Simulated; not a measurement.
# Zr2NbC2: from a guess to a relaxed structure, part 3 of 3

The task: take a trial cell of Zr2NbC2 to zero force and stress.

DFT PBE, scalar-relativistic, plane waves, PAW. Earlier steps stand in the parts before.

**5. Final relaxation**

The end of the coarse run is made exact in the group found at a tolerance of 0.06 Å and reduced to its primitive cell.

input.yaml reads:

```yaml
crystal:
  lattice:
    - [3.4630294196, 0.0, 0.0]
    - [-1.7315147098, 2.9990714514, 0.0]
    - [0.0, 0.0, 15.4518739135]
  atoms:
    - { symbol: Zr, position: [0.3333333333, 0.6666666667, 0.9213500928] }
    - { symbol: Zr, position: [0.6666666667, 0.3333333333, 0.4213500928] }
    - { symbol: Zr, position: [0.6666666667, 0.3333333333, 0.0786499072] }
    - { symbol: Zr, position: [0.3333333333, 0.6666666667, 0.5786499072] }
    - { symbol: Nb, position: [0.3333333333, 0.6666666667, 0.25] }
    - { symbol: Nb, position: [0.6666666667, 0.3333333333, 0.75] }
    - { symbol: C, position: [0.0, 0.0, 0.25] }
    - { symbol: C, position: [0.0, 0.0, 0.75] }
    - { symbol: C, position: [0.0, 0.0, 0.0] }
    - { symbol: C, position: [0.0, 0.0, 0.5] }
basis:
  ecutwfc: 420
kpoints:
  mp_grid: { grid: [12, 12, 4] }
hamiltonian:
  xc: pbe
scf:
  occupations: { method: gaussian, width: 0.1 }
output:
  forces: true
  stress: true
  eigenvalues: true
  write_density: true
  write_potential: true
  elf: true
  volumetric_format: npy
relax:
  adjacent_minimum: "off"
  f_tol: 0.01
  max_steps: 80
  cell: { stress_tol: 0.05 }
```

The run is started by

```console
$ dft run input.yaml --threads 1 --pin off --max-ram 2560MiB --backend cpu --events-out ev --progress --plain --runs-dir out
```

The log of the run:

```text
Warning: RAYON_NUM_THREADS=1 ignored (pool sized by the plan → 1); use --threads N
Engine: dft, x86_64-unknown-linux-gnu
Pseudopotentials: kind: paw
Pseudopotential: Zr, paw, valence charge 12, recommended cutoff 420 eV (normal), Zr.paw
Pseudopotential: Nb, paw, valence charge 13, recommended cutoff 420 eV (normal), Nb.paw
Pseudopotential: C, paw, valence charge 4, recommended cutoff 420 eV (normal), C.paw
Functional definition: PBE
  parameter kappa = 0.804
  parameter beta = 0.06672455060314922
  exchange = pbe_x(kappa = kappa, mu = beta*pi^2/3)
  correlation = pbe_c(beta = beta)
Crystal: 10 atoms, lattice volume = 160.481 Å³
Basis set: ecut = 420 eV, 3093 PW (Γ), exchange–correlation on 48×48×216 points (8 copies of the dense FFT grid, shifted against one another)
Bands: 55, of which v1, the nominal top of the filled ones, is band 45 counted from 1 (44 counted from 0)
Symmetry: 24 space group operations
Space group: P63/mmc (ITA 194), of the structure as read, at distance tolerance 5.4e-5 Å
k-points: 57 of 576
Non-local potential: Zr, projectors of the file, l = 0: 3, l = 1: 2, l = 2: 2, l = 3: 2
Non-local potential: Nb, projectors of the file, l = 0: 3, l = 1: 2, l = 2: 2, l = 3: 1
Non-local potential: C, projectors of the file, l = 0: 2, l = 1: 2, l = 2: 1
PAW form: soft (Blöchl's): semilocal exchange-correlation on the pseudo side does not see the compensation charge
PAW one-centre angular grid: Zr, 590 points (default); XC on 64 Gauss nodes
PAW one-centre angular grid: Nb, 590 points (default); XC on 64 Gauss nodes
PAW one-centre angular grid: C, 110 points (default); XC on 64 Gauss nodes
Initial density: superposition of atomic densities (neutral atoms: chi_scale 0, normalization atom), corrected by the library's trained network
Initial wavefunctions: pseudopotential atomic-orbital guess
Functional: x = pbe(κ = 0.804, μ = 0.2195149727645171), c = pbe(β = 0.06672455060314922)
SCF iter   1: F=—  HF=-26845.368974 eV  |F-HF|=—  |Δ(HF+E_count)|=         —  Δρ=7.79e-3  dr2=2.87e-1  ethr=1.77e-3  ⟨swp⟩=5.2  Hψ=12340  notcnv=0
preconditioner: auto → Kerker (q_TF=auto, 2.478 Å⁻¹)  [metal: Δε(μ)=0.025 eV  Ē_g=5.607 eV  σ=0.100 eV  W_gap=0.14  n_scr=54 (ndim 8)  ℏωp=19.0 eV  f_vac=0.000  D(μ)=7.81/eV (n_scr^D=80)]
SCF iter   2: F=—  HF=-26845.352071 eV  |F-HF|=—  |Δ(HF+E_count)|=   1.69e-2  Δρ=3.96e-3  dr2=8.12e-2  ethr=3.19e-4  ⟨swp⟩=1.0  Hψ=3648  notcnv=0
SCF iter   3: F=—  HF=-26845.345699 eV  |F-HF|=—  |Δ(HF+E_count)|=   6.37e-3  Δρ=1.26e-3  dr2=4.91e-3  ethr=9.03e-5  ⟨swp⟩=1.3  Hψ=3077  notcnv=0
SCF iter   4: F=—  HF=-26845.344934 eV  |F-HF|=—  |Δ(HF+E_count)|=   7.65e-4  Δρ=3.31e-4  dr2=3.32e-4  ethr=5.46e-6  ⟨swp⟩=2.0  Hψ=4036  notcnv=0
SCF iter   5: F=—  HF=-26845.344846 eV  |F-HF|=—  |Δ(HF+E_count)|=   8.78e-5  Δρ=1.23e-4  dr2=3.11e-5  ethr=3.69e-7  ⟨swp⟩=2.0  Hψ=3967  notcnv=0
SCF iter   6: F=—  HF=-26845.344852 eV  |F-HF|=—  |Δ(HF+E_count)|=   5.61e-6  Δρ=3.03e-5  dr2=1.59e-6  ethr=3.45e-8  ⟨swp⟩=2.0  Hψ=4374  notcnv=0
SCF iter   7: F=—  HF=-26845.344852 eV  |F-HF|=—  |Δ(HF+E_count)|=   9.16e-8  Δρ=7.26e-6  dr2=1.21e-7  ethr=1.77e-9  ⟨swp⟩=2.0  Hψ=4823  notcnv=0
SCF iter   8: F=-26845.344852 eV  HF=-26845.344852 eV  |F-HF|=9.60e-10  |Δ(HF+E_count)|=   1.34e-8  Δρ=1.39e-6  dr2=3.91e-9  ethr=1.11e-10  ⟨swp⟩=13.1  Hψ=19519  notcnv=0
SCF 1 converged in 8 iterations: F = -26845.344852 eV  dr2 = 3.91e-9
relax step   1: F+E_penalty+E_count = -26845.34485176 eV  Δ(F+E_penalty+E_count) = +0.000e0 eV  max|allowed force component| = 5.674e-2 eV/Å  Δτ_max = 0.0000 Å  P = +0.162 GPa  Ω = 160.481 Å³  (8 SCF iters, dr2 threshold 1.00e-7 eV, accepted)
Crystal: 10 atoms, lattice volume = 160.332 Å³
Initial density: handed on by an earlier stage of this run
Initial wavefunctions: those handed on with the density
iter 1 solved again at ethr=5.15e-5 eV; its pass at ethr=3.10e-3 eV (dr2=4.64e-2 eV) is discarded
SCF iter   1: F=—  HF=-26845.347014 eV  |F-HF|=—  |Δ(HF+E_count)|=         —  Δρ=2.05e-3  dr2=4.50e-2  ethr=5.15e-5  ⟨swp⟩=1.0  Hψ=11466  notcnv=0
preconditioner: auto → Kerker (q_TF=auto, 2.478 Å⁻¹)  [metal: Δε(μ)=0.029 eV  Ē_g=5.585 eV  σ=0.100 eV  W_gap=0.16  n_scr=54 (ndim 8)  ℏωp=19.0 eV  f_vac=0.000  D(μ)=7.99/eV (n_scr^D=80)]
SCF iter   2: F=—  HF=-26845.344606 eV  |F-HF|=—  |Δ(HF+E_count)|=   2.41e-3  Δρ=1.09e-3  dr2=1.65e-2  ethr=5.00e-5  ⟨swp⟩=1.0  Hψ=3135  notcnv=0
SCF iter   3: F=—  HF=-26845.343214 eV  |F-HF|=—  |Δ(HF+E_count)|=   1.39e-3  Δρ=2.57e-4  dr2=5.68e-4  ethr=1.84e-5  ⟨swp⟩=1.1  Hψ=3147  notcnv=0
SCF iter   4: F=—  HF=-26845.343144 eV  |F-HF|=—  |Δ(HF+E_count)|=   7.02e-5  Δρ=1.09e-4  dr2=3.56e-5  ethr=6.31e-7  ⟨swp⟩=2.0  Hψ=3908  notcnv=0
SCF iter   5: F=—  HF=-26845.343142 eV  |F-HF|=—  |Δ(HF+E_count)|=   1.28e-6  Δρ=3.72e-5  dr2=2.84e-6  ethr=3.96e-8  ⟨swp⟩=2.0  Hψ=4288  notcnv=0
SCF iter   6: F=-26845.343142 eV  HF=-26845.343142 eV  |F-HF|=1.76e-8  |Δ(HF+E_count)|=   4.39e-7  Δρ=1.09e-5  dr2=1.93e-7  ethr=2.24e-10  ⟨swp⟩=9.5  Hψ=22070  notcnv=0
SCF 2 converged in 6 iterations: F = -26845.343142 eV  dr2 = 1.93e-7
relax step   2: F+E_penalty+E_count = -26845.34314197 eV  Δ(F+E_penalty+E_count) = +1.710e-3 eV  max|allowed force component| = 1.348e-1 eV/Å  Δτ_max = 0.0113 Å  P = -0.087 GPa  Ω = 160.332 Å³  energy of the carried Pulay correction = +1.317e-4 eV  (6 SCF iters, dr2 threshold 2.01e-7 eV, rejected (line search))
Crystal: 10 atoms, lattice volume = 160.640 Å³
iter 1 solved again at ethr=2.57e-5 eV; its pass at ethr=3.10e-3 eV (dr2=2.31e-2 eV) is discarded
SCF iter   1: F=—  HF=-26845.346904 eV  |F-HF|=—  |Δ(HF+E_count)|=         —  Δρ=1.47e-3  dr2=2.25e-2  ethr=2.57e-5  ⟨swp⟩=1.0  Hψ=11397  notcnv=0
preconditioner: auto → Kerker (q_TF=auto, 2.477 Å⁻¹)  [metal: Δε(μ)=0.005 eV  Ē_g=5.591 eV  σ=0.100 eV  W_gap=0.03  n_scr=54 (ndim 8)  ℏωp=19.0 eV  f_vac=0.000  D(μ)=8.09/eV (n_scr^D=80)]
SCF iter   2: F=—  HF=-26845.345729 eV  |F-HF|=—  |Δ(HF+E_count)|=   1.17e-3  Δρ=7.91e-4  dr2=8.22e-3  ethr=2.50e-5  ⟨swp⟩=1.0  Hψ=3135  notcnv=0
SCF iter   3: F=—  HF=-26845.345046 eV  |F-HF|=—  |Δ(HF+E_count)|=   6.83e-4  Δρ=1.85e-4  dr2=2.58e-4  ethr=9.13e-6  ⟨swp⟩=1.2  Hψ=3150  notcnv=0
SCF iter   4: F=—  HF=-26845.345015 eV  |F-HF|=—  |Δ(HF+E_count)|=   3.16e-5  Δρ=7.78e-5  dr2=1.85e-5  ethr=2.87e-7  ⟨swp⟩=2.0  Hψ=3992  notcnv=0
SCF iter   5: F=—  HF=-26845.345024 eV  |F-HF|=—  |Δ(HF+E_count)|=   9.74e-6  Δρ=2.49e-5  dr2=1.29e-6  ethr=2.05e-8  ⟨swp⟩=2.0  Hψ=4288  notcnv=0
SCF iter   6: F=—  HF=-26845.345020 eV  |F-HF|=—  |Δ(HF+E_count)|=   4.73e-6  Δρ=7.52e-6  dr2=9.31e-8  ethr=1.43e-9  ⟨swp⟩=2.0  Hψ=4220  notcnv=0
SCF iter   7: F=—  HF=-26845.345020 eV  |F-HF|=—  |Δ(HF+E_count)|=   6.94e-9  Δρ=1.86e-6  dr2=8.97e-9  ethr=1.03e-10  ⟨swp⟩=2.0  Hψ=4072  notcnv=0
SCF iter   8: F=—  HF=-26845.345020 eV  |F-HF|=—  |Δ(HF+E_count)|=  8.73e-11  Δρ=3.96e-7  dr2=4.40e-10  ethr=9.96e-12  ⟨swp⟩=2.0  Hψ=4270  notcnv=0
SCF iter   9: F=-26845.345020 eV  HF=-26845.345020 eV  |F-HF|=7.28e-12  |Δ(HF+E_count)|=  2.55e-11  Δρ=7.45e-8  dr2=1.45e-11  ethr=1.00e-12  ⟨swp⟩=7.4  Hψ=14991  notcnv=0
SCF 3 converged in 9 iterations: F = -26845.345020 eV  dr2 = 1.45e-11
relax step   3: F+E_penalty+E_count = -26845.34501965 eV  Δ(F+E_penalty+E_count) = -1.679e-4 eV  max|allowed force component| = 8.420e-4 eV/Å  Δτ_max = 0.0023 Å  P = -0.037 GPa  Ω = 160.640 Å³  energy of the carried Pulay correction = -1.397e-4 eV  (9 SCF iters, accepted)
[... 11 lines left out ...]
relax step   4: F+E_penalty+E_count = -26845.34520992 eV  Δ(F+E_penalty+E_count) = -1.903e-4 eV  max|allowed force component| = 1.470e-2 eV/Å  Δτ_max = 0.0024 Å  P = +0.085 GPa  Ω = 160.358 Å³  energy of the carried Pulay correction = +1.080e-4 eV  (6 SCF iters, dr2 threshold 5.30e-8 eV, rejected (line search))
[... 12 lines left out ...]
relax step   5: F+E_penalty+E_count = -26845.34516855 eV  Δ(F+E_penalty+E_count) = -1.489e-4 eV  max|allowed force component| = 6.343e-6 eV/Å  Δτ_max = 0.0006 Å  P = -0.002 GPa  Ω = 160.542 Å³  energy of the carried Pulay correction = -5.360e-5 eV  (8 SCF iters, accepted)
Initial wavefunctions: pseudopotential atomic-orbital guess (no wavefunctions were taken with the density)
iter 1 solved again at ethr=2.64e-7 eV; its pass at ethr=3.10e-3 eV (dr2=2.37e-4 eV) is discarded
SCF iter   1: F=—  HF=-26845.345222 eV  |F-HF|=—  |Δ(HF+E_count)|=         —  Δρ=9.04e-6  dr2=3.71e-9  ethr=2.64e-7  ⟨swp⟩=3.0  Hψ=19993  notcnv=0
eigensolver tolerance schedule: the retry pair's looser diagonalisation over-reported the residual by 63964.77 of it (diagonalisation noise at an unbounded share of the residual, at the tolerance the schedule requests for it); recorded, not acted on — ethr = c·dr2/N_el stays at c = 1.0e-1
preconditioner: auto → Kerker (q_TF=auto, 2.477 Å⁻¹)  [metal: Δε(μ)=0.012 eV  Ē_g=5.589 eV  σ=0.100 eV  W_gap=0.07  n_scr=54 (ndim 8)  ℏωp=19.0 eV  f_vac=0.000  D(μ)=8.08/eV (n_scr^D=80)]
SCF iter   2: F=—  HF=-26845.345230 eV  |F-HF|=—  |Δ(HF+E_count)|=   8.02e-6  Δρ=4.56e-6  dr2=1.03e-9  ethr=4.12e-12  ⟨swp⟩=3.6  Hψ=8465  notcnv=0
iter 3 did not close the SCF: its close was put off for the readings that it lacked (scf_convergence_deferred on its scf_iter line)
SCF iter   3: F=-26845.345230 eV  HF=-26845.345230 eV  |F-HF|=1.02e-8  |Δ(HF+E_count)|=   1.21e-7  Δρ=1.28e-6  dr2=7.71e-11  ethr=1.15e-12  ⟨swp⟩=2.0  Hψ=4010  notcnv=0
iter 4 did not close the SCF: its close was put off for the readings that it lacked (scf_convergence_deferred on its scf_iter line)
SCF iter   4: F=-26845.345230 eV  HF=-26845.345230 eV  |F-HF|=1.09e-11  |Δ(HF+E_count)|=   1.02e-8  Δρ=8.22e-8  dr2=5.48e-12  ethr=1.00e-12  ⟨swp⟩=1.0  Hψ=3135  notcnv=0
iter 5 did not close the SCF: its close was put off for the readings that it lacked (scf_convergence_deferred on its scf_iter line)
SCF iter   5: F=-26845.345230 eV  HF=-26845.345230 eV  |F-HF|=3.64e-12  |Δ(HF+E_count)|=  1.46e-11  Δρ=2.07e-8  dr2=2.80e-13  ethr=1.00e-12  ⟨swp⟩=1.0  Hψ=3135  notcnv=0
iter 6 did not close the SCF: its close was put off for the readings that it lacked (scf_convergence_deferred on its scf_iter line)
SCF iter   6: F=-26845.345230 eV  HF=-26845.345230 eV  |F-HF|=3.64e-12  |Δ(HF+E_count)|=  7.28e-12  Δρ=1.16e-8  dr2=2.62e-13  ethr=1.00e-12  ⟨swp⟩=1.0  Hψ=3135  notcnv=0
SCF iter   7: F=-26845.345230 eV  HF=-26845.345230 eV  |F-HF|=0.00e0  |Δ(HF+E_count)|=  3.64e-12  Δρ=4.16e-9  dr2=2.51e-14  ethr=1.00e-12  ⟨swp⟩=3.4  Hψ=9712  notcnv=0
SCF 6 converged in 7 iterations: F = -26845.345230 eV  dr2 = 2.51e-14
relax step   6: F+E_penalty+E_count = -26845.34523010 eV  Δ(F+E_penalty+E_count) = -6.156e-5 eV  max|allowed force component| = 5.463e-6 eV/Å  Δτ_max = 0.0000 Å  P = -0.001 GPa  Ω = 160.542 Å³  stress off target by 9.16e-3 GPa  SCF on the basis re-selected at this cell (its energy is not comparable with the rows above)  (7 SCF iters)
basis re-selected at this cell: Δ(F+E_penalty+E_count) = -6.156e-5 eV, ΔP = +0.000 GPa vs the last step (what re-selecting the basis moved, of the pressure what is left beyond the Pulay correction that the steps carried, after the strain that the cell walked since its last selection, with what the two solves' SCF thresholds leave and, on support functions, any second-order correction that the steps lacked; it is no measure of the basis error at this ecutwfc). This SCF's stress stands 9.16e-3 GPa from its target on what of the cell is left free (relax.cell.stress_tol is 5.00e-2 GPa) and its largest allowed force component is 5.46e-6 eV/Å (relax.f_tol is 1.00e-2 eV/Å): within both
SCF converged after 7 iterations
Free energy (F): -26845.345230 eV
Harris-Foulkes:  -26845.345230 eV  (|F-HF|=0.00e0)
Internal energy: -26845.304817 eV  (E = F + TS)
E sigma→0 (E₀):  -26845.325024 eV
Entropy (-TS):   -0.040413 eV (-4.041 meV/atom)
Fermi energy:    13.776660 eV
--- Per-component energies (eV) ---
  E_band       = -554.098162
  E_kinetic    = 2472.065180
  E_local      = -4575.998148  (includes V_loc(G=0)·N_el)
  E_nonlocal   = 662.891605
  E_hartree    = 1437.294448
  E_xc         = -1191.016387
  E_vxc        = -1429.098992  (∫ρ·V_xc dr)
  E_paw        = -18355.980401  (= ΣΔE_a)
  E_vpaw       = -558.546845  (= ΣTr[D̂ρ^β])
  E_aug_tail   = 0.000147  (compensation charges beyond the density's cutoff)
  E_ewald      = -7294.561262
  E_smearing   = -0.040413  (= −TS)
  E_closure    = 0.000000  (closes the sum)
  Σ components = -26845.345230   (vs F -26845.345230, Δ=0.00e0)
--- Forces (eV/Å), atoms counted from 1 ---
  atom   1  Zr    -0.00000000     0.00000000    -0.00000546
  atom   2  Zr     0.00000000    -0.00000000    -0.00000546
  atom   3  Zr     0.00000000    -0.00000000     0.00000546
  atom   4  Zr    -0.00000000     0.00000000     0.00000546
  atom   5  Nb     0.00000000     0.00000000    -0.00000000
  atom   6  Nb     0.00000000    -0.00000000     0.00000000
  atom   7  C      0.00000000    -0.00000000     0.00000000
  atom   8  C      0.00000000     0.00000000    -0.00000000
  atom   9  C      0.00000000     0.00000000    -0.00000000
  atom  10  C     -0.00000000    -0.00000000     0.00000000
  max |Σ_I F_I| component: 2.22e-16 eV/Å
--- Stress (GPa, compression-positive) ---
        0.002905       0.000000      -0.000000
        0.000000       0.002905       0.000000
       -0.000000       0.000000      -0.009159
  P = ⅓ Tr σ = -0.0011 GPa (-0.011 kbar)
--- Band table (eV; the first three rows and the last of 57) ---
  k-point 0: bands = ["-40.8033", "-40.8033", "-35.1379", "-35.1377", "-35.0485", "-35.0483", "-16.9515", "-16.9515", "-16.9515", "-16.9515", "-16.8776", "-16.8768", "-13.5338", "-13.5201", "-12.9851", "-12.9713", "-12.9609", "-12.9609", "-12.9607", "-12.9607", "-12.8713", "-12.8713", "-12.8711", "-12.8711", "2.5629", "2.6827", "3.3646", "3.5170", "8.7797", "8.9236", "9.3115", "9.3115", "9.3170", "9.3170", "10.6713", "10.8585", "10.8585", "10.8873", "10.8873", "11.2175", "11.9271", "12.7416", "14.3072", "14.3072", "14.5030", "14.5030", "14.5596", "14.6187", "14.7810", "14.7810", "15.2157", "15.2157", "15.9378", "15.9378", "16.7077"]
  k-point 1: bands = ["-40.8033", "-40.8033", "-35.1378", "-35.1377", "-35.0485", "-35.0483", "-16.9516", "-16.9516", "-16.9515", "-16.9515", "-16.8775", "-16.8769", "-13.5318", "-13.5221", "-12.9830", "-12.9733", "-12.9609", "-12.9609", "-12.9607", "-12.9607", "-12.8713", "-12.8713", "-12.8711", "-12.8711", "2.5781", "2.6622", "3.3898", "3.4970", "8.7992", "8.9009", "9.3123", "9.3123", "9.3161", "9.3161", "10.7300", "10.8626", "10.8626", "10.8830", "10.8830", "11.0952", "12.0816", "12.6340", "14.3365", "14.3365", "14.4752", "14.4752", "14.5803", "14.6184", "14.8193", "14.8193", "15.1049", "15.1049", "16.1005", "16.1005", "16.6802"]
  k-point 2: bands = ["-40.8033", "-40.8033", "-35.1378", "-35.1378", "-35.0484", "-35.0484", "-16.9515", "-16.9515", "-16.9515", "-16.9515", "-16.8772", "-16.8772", "-13.5270", "-13.5270", "-12.9781", "-12.9781", "-12.9608", "-12.9608", "-12.9608", "-12.9608", "-12.8712", "-12.8712", "-12.8712", "-12.8712", "2.6175", "2.6175", "3.4460", "3.4460", "8.8485", "8.8485", "9.3142", "9.3142", "9.3142", "9.3142", "10.8727", "10.8727", "10.8727", "10.8727", "10.8883", "10.8883", "12.3740", "12.3740", "14.4067", "14.4067", "14.4067", "14.4067", "14.6091", "14.6091", "14.9336", "14.9336", "14.9336", "14.9336", "16.4087", "16.4087", "16.4087"]
  k-point 56: bands = ["-40.7742", "-40.7742", "-35.0504", "-35.0504", "-35.0503", "-35.0503", "-17.2296", "-17.2296", "-17.1680", "-17.1680", "-16.8272", "-16.8272", "-13.3634", "-13.3634", "-13.3588", "-13.3588", "-13.3451", "-13.3451", "-13.0834", "-13.0834", "-12.9954", "-12.9954", "-12.9909", "-12.9909", "4.0891", "4.0891", "4.3971", "4.3971", "9.7408", "9.7408", "10.1934", "10.1934", "10.2128", "10.2128", "10.9183", "10.9183", "11.4413", "11.4413", "11.7336", "11.7336", "12.2742", "12.2742", "12.9258", "12.9258", "13.4691", "13.4691", "13.7659", "13.7659", "14.2197", "14.2197", "15.6243", "15.6243", "16.3067", "16.3067", "16.3485"]
--- Relaxed structure (5 steps of the walk, 3 accepted, 1 SCFs on fresh bases) ---
  F+E_penalty+E_count = -26845.34523010 eV   max|allowed force component| = 5.463e-6 eV/Å   (the final SCF, on the basis selected at the relaxed cell)
  cell:  # Å, volume = 160.5421 Å³
    - [3.463228239708065, 0.0, 4.091042854148757e-35]
    - [-1.7316141198540325, 2.9992436346908478, 1.7880733049624508e-20]
    - [1.8254040234117463e-34, 9.21254585093517e-20, 15.455965541655635]
  atoms:
    - { symbol: Zr, position: [0.3333333333333333, 0.6666666666666666, 0.9211610747170278] }
    - { symbol: Zr, position: [0.6666666666666666, 0.3333333333333333, 0.4211610747170279] }
    - { symbol: Zr, position: [0.6666666666666666, 0.3333333333333333, 0.07883892528297204] }
    - { symbol: Zr, position: [0.3333333333333333, 0.6666666666666666, 0.578838925282972] }
    - { symbol: Nb, position: [0.3333333333333333, 0.6666666666666666, 0.24999999999999997] }
    - { symbol: Nb, position: [0.6666666666666666, 0.3333333333333333, 0.7499999999999999] }
    - { symbol: C, position: [5.193992318769327e-33, 3.2154002274652524e-33, 0.24999999999999997] }
    - { symbol: C, position: [-4.491328815621796e-33, -1.9199114133110257e-33, 0.7499999999999999] }
    - { symbol: C, position: [-4.533841015665881e-34, -1.109759383550477e-33, 5.608824404249538e-36] }
    - { symbol: C, position: [-3.6261649734165925e-34, -3.7916745780123706e-34, 0.49999999999999994] }
```

Wall time 6 min (1 thread of Intel Xeon at 2.50GHz (Skylake/Cascade Lake), shared host); peak memory 0.7 GiB.

Relaxation path:

| step | energy from step 1 (eV/cell) | largest force component (eV/Å) | pressure (GPa) | volume (Å³) |
| --- | --- | --- | --- | --- |
| 1 | 0.0000 | 0.0567 | 0.16 | 160.48 |
| 2 | 0.0017 | 0.1348 | -0.09 | 160.33 |
| 3 | -0.0002 | 0.0008 | -0.04 | 160.64 |
| 4 | -0.0004 | 0.0147 | 0.08 | 160.36 |
| 5 | -0.0003 | 0.0000 | 0.00 | 160.54 |
| 6 | -0.0004 | 0.0000 | 0.00 | 160.54 |

Step 1 is the start. Step 6 repeats the geometry before it on a plane-wave basis chosen anew for that cell, so its energy need not be comparable with the rows above. Steps 2, 4 were tried and not accepted.

|  | before | after | change |
| --- | --- | --- | --- |
| a (Å) | 3.463 | 3.463 | 0.0 % |
| b (Å) | 3.463 | 3.463 | 0.0 % |
| c (Å) | 15.452 | 15.456 | 0.0 % |
| volume (Å³/atom) | 16.05 | 16.05 | 0.0 % |
| shortest distance (Å) | 1.999 | 1.999 | 0.0 % |
| space group (0.01 Å) | P6_3/mmc | P6_3/mmc | same |

The run keeps the 24 symmetry operations of the start, so it could not have lowered the symmetry.

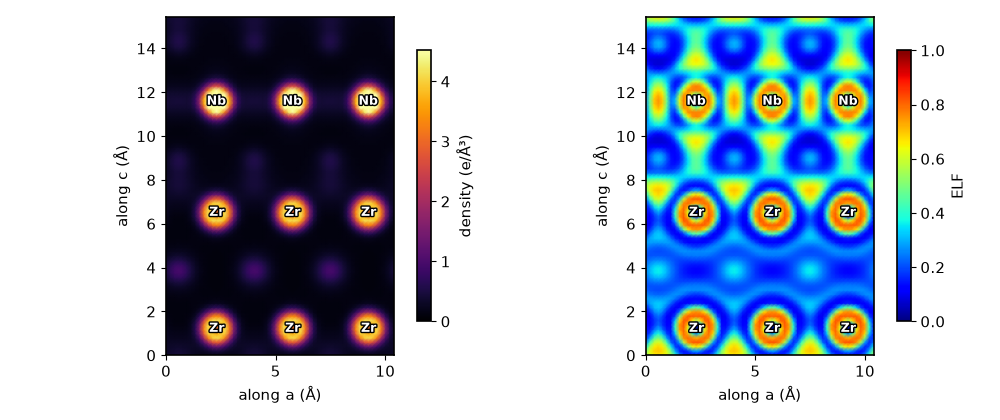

Density (left) and ELF (right) in a lattice plane of the grid's cell (edges 3.46 and 15.46 Å, at 0.333 of the third edge), which holds Zr and Nb. Only atoms in the plane are labelled; the density scale stops at 4.52 e/Å³. Both are smooth fields of the valence electrons: close to the nuclei they are not physical.

The highest ELF values outside the cores: 0.84 beside C, off the lines to its neighbours, 0.7 Å from C; 0.80 on the C–Nb line, 0.7 Å from C; 0.80 in the shell around C, 0.8 Å from C.

**6. Outcome**

What follows sums up all 3 parts. Changes of volume or cell count from the first structure of part 1.

| quantity | value |
| --- | --- |
| symmetry at the end (tolerance 0.05 Å) | space group P6_3/mmc (No. 194) |
| conventional cell | a = 3.463 Å, b = 3.463 Å, c = 15.456 Å, α = 90.00°, β = 90.00°, γ = 120.00° |
| volume | 16.05 Å³/atom |
| energy over the elements | -0.16 eV/atom |
| gap on the mesh | none (metal) |

In words: The space group P6_3/mmc (No. 194) is kept, and the volume per atom grows by 1.5 % from the first guess. It lies below the elements, which doesn't yet make it stable: competing phases were not computed in this session. No finished test with a distortion of lower symmetry is shown, so the end may be a saddle point. Other magnetic orders were not searched.
